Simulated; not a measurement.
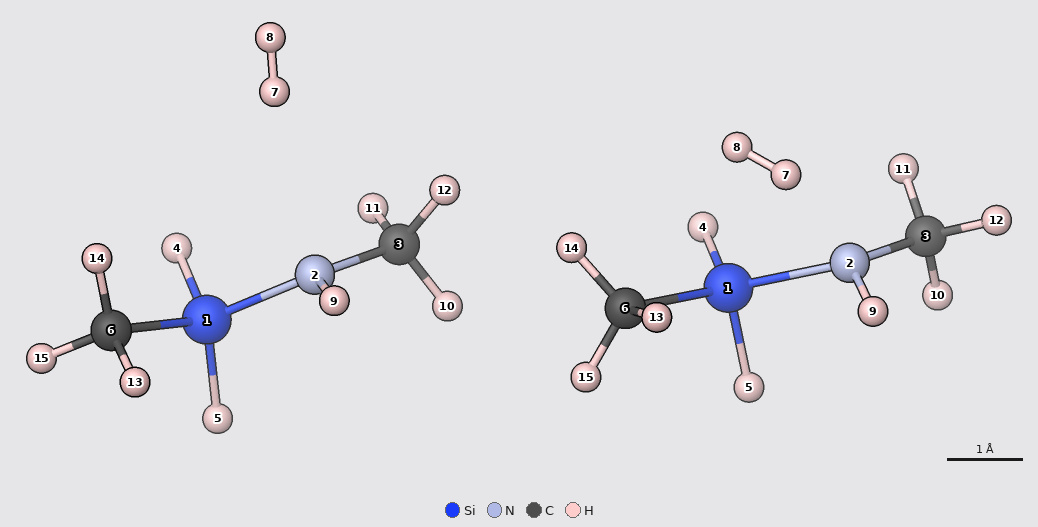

Two geometries of C$_{2}$H$_{11}$NSi (started from a transition state, displaced along its imaginary mode), drawn at one scale. One is the start of a relaxation, the other its converged end. Style: ball-and-stick. Shown at a tilt.

All numbers below come from RKS PBE0-D4/def2-TZVP. (force threshold 0.005 eV/Å; at most 200 steps)

> Which geometry has the lower energy?

The left one is the relaxed one. H8 moves most after the best rigid fit: 1.72 Å. Largest moves by element: H 1.72 Å, Si 0.46 Å, N 0.31 Å, C 0.31 Å. Near-neighbour distances that change, for instance: Si1–H8 2.085 → 4.193 Å, Si1–H7 2.006 → 3.493 Å, N2–H7 1.507 → 2.620 Å, Si1–N2 1.809 → 1.722 Å. Bond angles that change, for instance: N2–Si1–H5 98.4° → 114.2°, N2–Si1–H4 114.5° → 106.6°, Si1–N2–C3 115.5° → 122.9°. Among other motions, groups turn about Si1–C6 by about 35°. Over 23 geometry steps the energy falls by 32.2 kcal/mol. The largest force component goes from 1.6 to 0.0022 eV/Å. Cost: 21 s on 8 threads of Intel Xeon 6975P-C, on a shared host.
